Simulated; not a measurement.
## Molecular dynamics, with input and output: CH7AlN (part 1 of 2)

System: CH7AlN, multiplicity 2.
Method: UKS B3LYP/6-31G*.

It belongs to a series of runs on one base structure; here: dynamics from the highest image of the converged band. Figures and captions count atoms from 1; the log counts them from 0 in places.

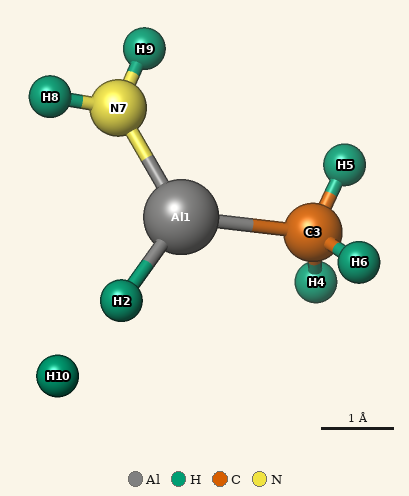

Fig. 1: The input geometry (ball-and-stick view, seen at a tilt; atoms are numbered from 1 in the order of the input). Sticks mark near contacts.

The input:
```yaml
crystal:
  periodic: [false, false, false]
  atoms:
    - { symbol: Al, position_ang: [0.020625, -0.022179, -0.04706] }
    - { symbol: H, position_ang: [-0.05477, -0.178519, 1.572836] }
    - { symbol: C, position_ang: [1.702321, 0.070182, -1.059234] }
    - { symbol: H, position_ang: [2.221023, -0.897606, -1.046963] }
    - { symbol: H, position_ang: [1.546201, 0.345877, -2.108894] }
    - { symbol: H, position_ang: [2.392596, 0.801544, -0.620653] }
    - { symbol: "N", position_ang: [-1.557951, 0.052647, -0.872785] }
    - { symbol: H, position_ang: [-2.451837, -0.000801, -0.398771] }
    - { symbol: H, position_ang: [-1.697274, 0.152159, -1.871442] }
    - { symbol: H, position_ang: [-0.240335, -0.323404, 3.127166] }
magnetization:
  spin_polarized: true
  initial_magnetization: 1
basis:
  gaussian: { orbitals: "6-31G*" }
hamiltonian:
  xc: b3lyp
md:
  timestep: 0.5
  n_steps: 140
  ensemble: nve
  temperature: 300.0
  initial_velocities: maxwell_boltzmann
  seed: 3098
```

Run on 1 thread of Intel Xeon @ 2.90GHz (Ice Lake), 192 GiB of memory available, shared host.

Launch command:
```bash
dft run input.yaml --threads 1 --pin off --max-ram 2048MiB --backend cpu --events-out ev --progress --plain --runs-dir out
```

What the program printed:
```
Engine: dft, x86_64-unknown-linux-gnu
Functional definition: B3LYP
  parameter a0 = 0.2
  parameter ax = 0.72
  parameter ac = 0.81
  exchange = (1 - a0 - ax)*slater_x + ax*b88_x + a0*exact_x
  correlation = (1 - ac)*vwn_rpa_c + ac*lyp_c
733 factors; integrals over basis functions are off by at most 5.9e-4 eV
mean field evaluation 1: about -9225.1967 eV, gradient 5.2e1 eV
mean field evaluation 2: about -9189.1850 eV, gradient 8.3e1 eV
mean field evaluation 4: about -9236.2463 eV, gradient 6.6e0 eV
mean field evaluation 8: about -9236.5427 eV, gradient 3.2e-1 eV
mean field evaluation 16: about -9236.5435 eV, gradient 1.2e-4 eV
mean field -9236.54345497 eV, -339.4367112162 hartree, gradient 3.4e-5 eV, S^2 0.752869; 0 other end points of the search recorded, 0 dependent functions left out
the calculation of the forces begins
reference -9236.54370438 eV, -339.4367203816 hartree; 17, 16 occupied and 46, 47 virtual orbitals, 733 factors
md step     0: t =     0.00 fs  T =   300.0 K  F+E_penalty+E_count = -9236.54345497 eV  E_kin = 0.310224 eV  conserved = -9236.23323097 eV  (28 SCF iters)
these checks for a lower state are left out or cut short: starts, cluster_reference, orbital_swaps, neighbouring_geometries, increment
733 factors; integrals over basis functions are off by at most 5.9e-4 eV
mean field -9236.53431668 eV, -339.4363753903 hartree, gradient 4.6e-5 eV, S^2 0.752906; 0 other end points of the search recorded, 0 dependent functions left out
the calculation of the forces begins
reference -9236.53456649 eV, -339.4363845704 hartree; 17, 16 occupied and 46, 47 virtual orbitals, 733 factors
md step     1: t =     0.50 fs  T =   291.4 K  F+E_penalty+E_count = -9236.53431668 eV  E_kin = 0.301356 eV  conserved = -9236.23296071 eV  (26 SCF iters)
[... from here on the SCF iterations and repeated set-up lines of each step are left out, up to the last step ...]
md step     2: t =     1.00 fs  T =   268.8 K  F+E_penalty+E_count = -9236.51036605 eV  E_kin = 0.277912 eV  conserved = -9236.23245446 eV  (26 SCF iters)
md step     3: t =     1.50 fs  T =   239.2 K  F+E_penalty+E_count = -9236.47926003 eV  E_kin = 0.247366 eV  conserved = -9236.23189401 eV  (26 SCF iters)
md step     4: t =     2.00 fs  T =   211.0 K  F+E_penalty+E_count = -9236.44967223 eV  E_kin = 0.218237 eV  conserved = -9236.23143565 eV  (25 SCF iters)
md step     5: t =     2.50 fs  T =   191.1 K  F+E_penalty+E_count = -9236.42879386 eV  E_kin = 0.197613 eV  conserved = -9236.23118064 eV  (25 SCF iters)
md step     6: t =     3.00 fs  T =   183.2 K  F+E_penalty+E_count = -9236.42066393 eV  E_kin = 0.189493 eV  conserved = -9236.23117109 eV  (24 SCF iters)
md step     7: t =     3.50 fs  T =   187.7 K  F+E_penalty+E_count = -9236.42545258 eV  E_kin = 0.194058 eV  conserved = -9236.23139458 eV  (25 SCF iters)
md step     8: t =     4.00 fs  T =   201.0 K  F+E_penalty+E_count = -9236.43964848 eV  E_kin = 0.207857 eV  conserved = -9236.23179115 eV  (26 SCF iters)
md step     9: t =     4.50 fs  T =   217.4 K  F+E_penalty+E_count = -9236.45704256 eV  E_kin = 0.224782 eV  conserved = -9236.23226013 eV  (25 SCF iters)
md step    10: t =     5.00 fs  T =   229.9 K  F+E_penalty+E_count = -9236.47037480 eV  E_kin = 0.237703 eV  conserved = -9236.23267173 eV  (26 SCF iters)
md step    11: t =     5.50 fs  T =   232.6 K  F+E_penalty+E_count = -9236.47342179 eV  E_kin = 0.240531 eV  conserved = -9236.23289085 eV  (26 SCF iters)
md step    12: t =     6.00 fs  T =   222.7 K  F+E_penalty+E_count = -9236.46310680 eV  E_kin = 0.230288 eV  conserved = -9236.23281847 eV  (26 SCF iters)
md step    13: t =     6.50 fs  T =   201.7 K  F+E_penalty+E_count = -9236.44096936 eV  E_kin = 0.208527 eV  conserved = -9236.23244266 eV  (26 SCF iters)
md step    14: t =     7.00 fs  T =   175.4 K  F+E_penalty+E_count = -9236.41322614 eV  E_kin = 0.181352 eV  conserved = -9236.23187451 eV  (26 SCF iters)
md step    15: t =     7.50 fs  T =   152.4 K  F+E_penalty+E_count = -9236.38892974 eV  E_kin = 0.157594 eV  conserved = -9236.23133543 eV  (24 SCF iters)
md step    16: t =     8.00 fs  T =   140.6 K  F+E_penalty+E_count = -9236.37650340 eV  E_kin = 0.145431 eV  conserved = -9236.23107220 eV  (24 SCF iters)
md step    17: t =     8.50 fs  T =   143.9 K  F+E_penalty+E_count = -9236.37999195 eV  E_kin = 0.148768 eV  conserved = -9236.23122349 eV  (26 SCF iters)
md step    18: t =     9.00 fs  T =   159.8 K  F+E_penalty+E_count = -9236.39701640 eV  E_kin = 0.165293 eV  conserved = -9236.23172356 eV  (25 SCF iters)
md step    19: t =     9.50 fs  T =   181.3 K  F+E_penalty+E_count = -9236.41979930 eV  E_kin = 0.187466 eV  conserved = -9236.23233299 eV  (25 SCF iters)
md step    20: t =    10.00 fs  T =   199.2 K  F+E_penalty+E_count = -9236.43878684 eV  E_kin = 0.206005 eV  conserved = -9236.23278142 eV  (28 SCF iters)
md step    21: t =    10.50 fs  T =   206.8 K  F+E_penalty+E_count = -9236.44676441 eV  E_kin = 0.213852 eV  conserved = -9236.23291253 eV  (30 SCF iters)
md step    22: t =    11.00 fs  T =   201.7 K  F+E_penalty+E_count = -9236.44131871 eV  E_kin = 0.208586 eV  conserved = -9236.23273277 eV  (28 SCF iters)
md step    23: t =    11.50 fs  T =   186.2 K  F+E_penalty+E_count = -9236.42486170 eV  E_kin = 0.192498 eV  conserved = -9236.23236337 eV  (27 SCF iters)
md step    24: t =    12.00 fs  T =   165.3 K  F+E_penalty+E_count = -9236.40285926 eV  E_kin = 0.170900 eV  conserved = -9236.23195878 eV  (26 SCF iters)
md step    25: t =    12.50 fs  T =   144.9 K  F+E_penalty+E_count = -9236.38147975 eV  E_kin = 0.149839 eV  conserved = -9236.23164074 eV  (26 SCF iters)
md step    26: t =    13.00 fs  T =   129.8 K  F+E_penalty+E_count = -9236.36567384 eV  E_kin = 0.134204 eV  conserved = -9236.23147029 eV  (26 SCF iters)
md step    27: t =    13.50 fs  T =   122.5 K  F+E_penalty+E_count = -9236.35817073 eV  E_kin = 0.126722 eV  conserved = -9236.23144825 eV  (26 SCF iters)
md step    28: t =    14.00 fs  T =   123.7 K  F+E_penalty+E_count = -9236.35940918 eV  E_kin = 0.127873 eV  conserved = -9236.23153593 eV  (26 SCF iters)
md step    29: t =    14.50 fs  T =   131.9 K  F+E_penalty+E_count = -9236.36809213 eV  E_kin = 0.136405 eV  conserved = -9236.23168665 eV  (26 SCF iters)
md step    30: t =    15.00 fs  T =   145.1 K  F+E_penalty+E_count = -9236.38188705 eV  E_kin = 0.150013 eV  conserved = -9236.23187409 eV  (27 SCF iters)
md step    31: t =    15.50 fs  T =   160.3 K  F+E_penalty+E_count = -9236.39784922 eV  E_kin = 0.165751 eV  conserved = -9236.23209849 eV  (26 SCF iters)
md step    32: t =    16.00 fs  T =   174.2 K  F+E_penalty+E_count = -9236.41248818 eV  E_kin = 0.180131 eV  conserved = -9236.23235714 eV  (25 SCF iters)
md step    33: t =    16.50 fs  T =   183.1 K  F+E_penalty+E_count = -9236.42191184 eV  E_kin = 0.189316 eV  conserved = -9236.23259628 eV  (27 SCF iters)
md step    34: t =    17.00 fs  T =   183.8 K  F+E_penalty+E_count = -9236.42271347 eV  E_kin = 0.190016 eV  conserved = -9236.23269743 eV  (27 SCF iters)
md step    35: t =    17.50 fs  T =   175.2 K  F+E_penalty+E_count = -9236.41374255 eV  E_kin = 0.181203 eV  conserved = -9236.23253998 eV  (27 SCF iters)
md step    36: t =    18.00 fs  T =   160.2 K  F+E_penalty+E_count = -9236.39780949 eV  E_kin = 0.165697 eV  conserved = -9236.23211223 eV  (26 SCF iters)
md step    37: t =    18.50 fs  T =   145.2 K  F+E_penalty+E_count = -9236.38171978 eV  E_kin = 0.150144 eV  conserved = -9236.23157590 eV  (26 SCF iters)
md step    38: t =    19.00 fs  T =   137.9 K  F+E_penalty+E_count = -9236.37376051 eV  E_kin = 0.142559 eV  conserved = -9236.23120156 eV  (26 SCF iters)
md step    39: t =    19.50 fs  T =   143.6 K  F+E_penalty+E_count = -9236.37964111 eV  E_kin = 0.148443 eV  conserved = -9236.23119844 eV  (25 SCF iters)
md step    40: t =    20.00 fs  T =   162.3 K  F+E_penalty+E_count = -9236.39937715 eV  E_kin = 0.167805 eV  conserved = -9236.23157230 eV  (25 SCF iters)
md step    41: t =    20.50 fs  T =   188.6 K  F+E_penalty+E_count = -9236.42717697 eV  E_kin = 0.195044 eV  conserved = -9236.23213249 eV  (25 SCF iters)
md step    42: t =    21.00 fs  T =   214.3 K  F+E_penalty+E_count = -9236.45426456 eV  E_kin = 0.221637 eV  conserved = -9236.23262764 eV  (25 SCF iters)
md step    43: t =    21.50 fs  T =   231.9 K  F+E_penalty+E_count = -9236.47268863 eV  E_kin = 0.239802 eV  conserved = -9236.23288705 eV  (26 SCF iters)
md step    44: t =    22.00 fs  T =   237.1 K  F+E_penalty+E_count = -9236.47802758 eV  E_kin = 0.245157 eV  conserved = -9236.23287070 eV  (29 SCF iters)
md step    45: t =    22.50 fs  T =   229.7 K  F+E_penalty+E_count = -9236.47015830 eV  E_kin = 0.237523 eV  conserved = -9236.23263499 eV  (26 SCF iters)
md step    46: t =    23.00 fs  T =   213.0 K  F+E_penalty+E_count = -9236.45251503 eV  E_kin = 0.220243 eV  conserved = -9236.23227159 eV  (27 SCF iters)
md step    47: t =    23.50 fs  T =   192.3 K  F+E_penalty+E_count = -9236.43070797 eV  E_kin = 0.198839 eV  conserved = -9236.23186876 eV  (25 SCF iters)
md step    48: t =    24.00 fs  T =   173.7 K  F+E_penalty+E_count = -9236.41109478 eV  E_kin = 0.179588 eV  conserved = -9236.23150655 eV  (26 SCF iters)
md step    49: t =    24.50 fs  T =   162.6 K  F+E_penalty+E_count = -9236.39942983 eV  E_kin = 0.168163 eV  conserved = -9236.23126645 eV  (25 SCF iters)
md step    50: t =    25.00 fs  T =   162.7 K  F+E_penalty+E_count = -9236.39951011 eV  E_kin = 0.168284 eV  conserved = -9236.23122642 eV  (25 SCF iters)
md step    51: t =    25.50 fs  T =   174.6 K  F+E_penalty+E_count = -9236.41194042 eV  E_kin = 0.180511 eV  conserved = -9236.23142900 eV  (25 SCF iters)
md step    52: t =    26.00 fs  T =   195.0 K  F+E_penalty+E_count = -9236.43351070 eV  E_kin = 0.201668 eV  conserved = -9236.23184288 eV  (25 SCF iters)
md step    53: t =    26.50 fs  T =   218.0 K  F+E_penalty+E_count = -9236.45774304 eV  E_kin = 0.225390 eV  conserved = -9236.23235346 eV  (26 SCF iters)
md step    54: t =    27.00 fs  T =   235.9 K  F+E_penalty+E_count = -9236.47672177 eV  E_kin = 0.243926 eV  conserved = -9236.23279601 eV  (26 SCF iters)
md step    55: t =    27.50 fs  T =   242.4 K  F+E_penalty+E_count = -9236.48369182 eV  E_kin = 0.250682 eV  conserved = -9236.23301017 eV  (26 SCF iters)
md step    56: t =    28.00 fs  T =   234.7 K  F+E_penalty+E_count = -9236.47556607 eV  E_kin = 0.242673 eV  conserved = -9236.23289267 eV  (26 SCF iters)
md step    57: t =    28.50 fs  T =   214.7 K  F+E_penalty+E_count = -9236.45448036 eV  E_kin = 0.222035 eV  conserved = -9236.23244568 eV  (26 SCF iters)
md step    58: t =    29.00 fs  T =   189.4 K  F+E_penalty+E_count = -9236.42765187 eV  E_kin = 0.195844 eV  conserved = -9236.23180828 eV  (26 SCF iters)
md step    59: t =    29.50 fs  T =   168.1 K  F+E_penalty+E_count = -9236.40511252 eV  E_kin = 0.173875 eV  conserved = -9236.23123790 eV  (26 SCF iters)
md step    60: t =    30.00 fs  T =   159.3 K  F+E_penalty+E_count = -9236.39571213 eV  E_kin = 0.164708 eV  conserved = -9236.23100448 eV  (26 SCF iters)
md step    61: t =    30.50 fs  T =   166.1 K  F+E_penalty+E_count = -9236.40303392 eV  E_kin = 0.171798 eV  conserved = -9236.23123572 eV  (25 SCF iters)
md step    62: t =    31.00 fs  T =   185.4 K  F+E_penalty+E_count = -9236.42350371 eV  E_kin = 0.191678 eV  conserved = -9236.23182612 eV  (26 SCF iters)
md step    63: t =    31.50 fs  T =   208.4 K  F+E_penalty+E_count = -9236.44799050 eV  E_kin = 0.215494 eV  conserved = -9236.23249611 eV  (25 SCF iters)
md step    64: t =    32.00 fs  T =   225.4 K  F+E_penalty+E_count = -9236.46603817 eV  E_kin = 0.233085 eV  conserved = -9236.23295272 eV  (27 SCF iters)
md step    65: t =    32.50 fs  T =   229.5 K  F+E_penalty+E_count = -9236.47035367 eV  E_kin = 0.237320 eV  conserved = -9236.23303321 eV  (27 SCF iters)
md step    66: t =    33.00 fs  T =   219.2 K  F+E_penalty+E_count = -9236.45938907 eV  E_kin = 0.226638 eV  conserved = -9236.23275087 eV  (26 SCF iters)
md step    67: t =    33.50 fs  T =   198.2 K  F+E_penalty+E_count = -9236.43723902 eV  E_kin = 0.204983 eV  conserved = -9236.23225581 eV  (29 SCF iters)
md step    68: t =    34.00 fs  T =   173.7 K  F+E_penalty+E_count = -9236.41139229 eV  E_kin = 0.179640 eV  conserved = -9236.23175273 eV  (25 SCF iters)
md step    69: t =    34.50 fs  T =   153.0 K  F+E_penalty+E_count = -9236.38958606 eV  E_kin = 0.158174 eV  conserved = -9236.23141255 eV  (25 SCF iters)
md step    70: t =    35.00 fs  T =   141.0 K  F+E_penalty+E_count = -9236.37713390 eV  E_kin = 0.145824 eV  conserved = -9236.23131022 eV  (25 SCF iters)
md step    71: t =    35.50 fs  T =   139.5 K  F+E_penalty+E_count = -9236.37570442 eV  E_kin = 0.144290 eV  conserved = -9236.23141490 eV  (25 SCF iters)
md step    72: t =    36.00 fs  T =   147.1 K  F+E_penalty+E_count = -9236.38371352 eV  E_kin = 0.152077 eV  conserved = -9236.23163668 eV  (25 SCF iters)
md step    73: t =    36.50 fs  T =   160.3 K  F+E_penalty+E_count = -9236.39766178 eV  E_kin = 0.165771 eV  conserved = -9236.23189041 eV  (24 SCF iters)
md step    74: t =    37.00 fs  T =   175.4 K  F+E_penalty+E_count = -9236.41347265 eV  E_kin = 0.181343 eV  conserved = -9236.23213008 eV  (25 SCF iters)
md step    75: t =    37.50 fs  T =   188.5 K  F+E_penalty+E_count = -9236.42729261 eV  E_kin = 0.194954 eV  conserved = -9236.23233851 eV  (25 SCF iters)
md step    76: t =    38.00 fs  T =   196.7 K  F+E_penalty+E_count = -9236.43586230 eV  E_kin = 0.203368 eV  conserved = -9236.23249385 eV  (27 SCF iters)
md step    77: t =    38.50 fs  T =   197.6 K  F+E_penalty+E_count = -9236.43691931 eV  E_kin = 0.204371 eV  conserved = -9236.23254830 eV  (26 SCF iters)
md step    78: t =    39.00 fs  T =   191.0 K  F+E_penalty+E_count = -9236.42992263 eV  E_kin = 0.197479 eV  conserved = -9236.23244350 eV  (26 SCF iters)
md step    79: t =    39.50 fs  T =   178.6 K  F+E_penalty+E_count = -9236.41685476 eV  E_kin = 0.184688 eV  conserved = -9236.23216714 eV  (25 SCF iters)
md step    80: t =    40.00 fs  T =   164.9 K  F+E_penalty+E_count = -9236.40232001 eV  E_kin = 0.170530 eV  conserved = -9236.23179012 eV  (25 SCF iters)
md step    81: t =    40.50 fs  T =   155.5 K  F+E_penalty+E_count = -9236.39227556 eV  E_kin = 0.160791 eV  conserved = -9236.23148476 eV  (25 SCF iters)
md step    82: t =    41.00 fs  T =   154.8 K  F+E_penalty+E_count = -9236.39144735 eV  E_kin = 0.160026 eV  conserved = -9236.23142134 eV  (25 SCF iters)
md step    83: t =    41.50 fs  T =   163.6 K  F+E_penalty+E_count = -9236.40082008 eV  E_kin = 0.169171 eV  conserved = -9236.23164899 eV  (25 SCF iters)
md step    84: t =    42.00 fs  T =   178.8 K  F+E_penalty+E_count = -9236.41693949 eV  E_kin = 0.184891 eV  conserved = -9236.23204818 eV  (24 SCF iters)
md step    85: t =    42.50 fs  T =   194.6 K  F+E_penalty+E_count = -9236.43368456 eV  E_kin = 0.201272 eV  conserved = -9236.23241292 eV  (24 SCF iters)
md step    86: t =    43.00 fs  T =   205.7 K  F+E_penalty+E_count = -9236.44532500 eV  E_kin = 0.212734 eV  conserved = -9236.23259081 eV  (26 SCF iters)
md step    87: t =    43.50 fs  T =   209.2 K  F+E_penalty+E_count = -9236.44884327 eV  E_kin = 0.216283 eV  conserved = -9236.23256000 eV  (26 SCF iters)
md step    88: t =    44.00 fs  T =   205.0 K  F+E_penalty+E_count = -9236.44437137 eV  E_kin = 0.211974 eV  conserved = -9236.23239702 eV  (27 SCF iters)
md step    89: t =    44.50 fs  T =   195.3 K  F+E_penalty+E_count = -9236.43414881 eV  E_kin = 0.201956 eV  conserved = -9236.23219282 eV  (24 SCF iters)
md step    90: t =    45.00 fs  T =   183.0 K  F+E_penalty+E_count = -9236.42119498 eV  E_kin = 0.189198 eV  conserved = -9236.23199683 eV  (24 SCF iters)
md step    91: t =    45.50 fs  T =   170.9 K  F+E_penalty+E_count = -9236.40852174 eV  E_kin = 0.176701 eV  conserved = -9236.23182046 eV  (30 SCF iters)
md step    92: t =    46.00 fs  T =   161.7 K  F+E_penalty+E_count = -9236.39888535 eV  E_kin = 0.167215 eV  conserved = -9236.23167023 eV  (24 SCF iters)
md step    93: t =    46.50 fs  T =   157.7 K  F+E_penalty+E_count = -9236.39462421 eV  E_kin = 0.163053 eV  conserved = -9236.23157075 eV  (24 SCF iters)
md step    94: t =    47.00 fs  T =   160.2 K  F+E_penalty+E_count = -9236.39725026 eV  E_kin = 0.165688 eV  conserved = -9236.23156179 eV  (25 SCF iters)
md step    95: t =    47.50 fs  T =   169.4 K  F+E_penalty+E_count = -9236.40684173 eV  E_kin = 0.175166 eV  conserved = -9236.23167572 eV  (25 SCF iters)
md step    96: t =    48.00 fs  T =   183.4 K  F+E_penalty+E_count = -9236.42156982 eV  E_kin = 0.189656 eV  conserved = -9236.23191360 eV  (25 SCF iters)
md step    97: t =    48.50 fs  T =   198.7 K  F+E_penalty+E_count = -9236.43773059 eV  E_kin = 0.205501 eV  conserved = -9236.23222924 eV  (24 SCF iters)
md step    98: t =    49.00 fs  T =   210.8 K  F+E_penalty+E_count = -9236.45051127 eV  E_kin = 0.217982 eV  conserved = -9236.23252955 eV  (25 SCF iters)
md step    99: t =    49.50 fs  T =   215.4 K  F+E_penalty+E_count = -9236.45546780 eV  E_kin = 0.222773 eV  conserved = -9236.23269466 eV  (26 SCF iters)
md step   100: t =    50.00 fs  T =   210.6 K  F+E_penalty+E_count = -9236.45036695 eV  E_kin = 0.217744 eV  conserved = -9236.23262328 eV  (26 SCF iters)
md step   101: t =    50.50 fs  T =   197.6 K  F+E_penalty+E_count = -9236.43667279 eV  E_kin = 0.204377 eV  conserved = -9236.23229613 eV  (24 SCF iters)
md step   102: t =    51.00 fs  T =   181.7 K  F+E_penalty+E_count = -9236.41973043 eV  E_kin = 0.187908 eV  conserved = -9236.23182233 eV  (24 SCF iters)
md step   103: t =    51.50 fs  T =   169.8 K  F+E_penalty+E_count = -9236.40700390 eV  E_kin = 0.175585 eV  conserved = -9236.23141879 eV  (24 SCF iters)
md step   104: t =    52.00 fs  T =   167.7 K  F+E_penalty+E_count = -9236.40475424 eV  E_kin = 0.173453 eV  conserved = -9236.23130119 eV  (25 SCF iters)
md step   105: t =    52.50 fs  T =   177.2 K  F+E_penalty+E_count = -9236.41479917 eV  E_kin = 0.183251 eV  conserved = -9236.23154838 eV  (24 SCF iters)
md step   106: t =    53.00 fs  T =   194.7 K  F+E_penalty+E_count = -9236.43334092 eV  E_kin = 0.201296 eV  conserved = -9236.23204532 eV  (24 SCF iters)
md step   107: t =    53.50 fs  T =   212.9 K  F+E_penalty+E_count = -9236.45269151 eV  E_kin = 0.220139 eV  conserved = -9236.23255274 eV  (24 SCF iters)
md step   108: t =    54.00 fs  T =   224.4 K  F+E_penalty+E_count = -9236.46488259 eV  E_kin = 0.232035 eV  conserved = -9236.23284764 eV  (26 SCF iters)
md step   109: t =    54.50 fs  T =   224.6 K  F+E_penalty+E_count = -9236.46509687 eV  E_kin = 0.232265 eV  conserved = -9236.23283157 eV  (27 SCF iters)
```

The B3LYP/6-31G* dynamics run behind this (10 atoms in its input) took 8.1 min of wall time on one thread of Intel Xeon Platinum 8375C (Ice Lake). The machine was shared, and the program was a development build.
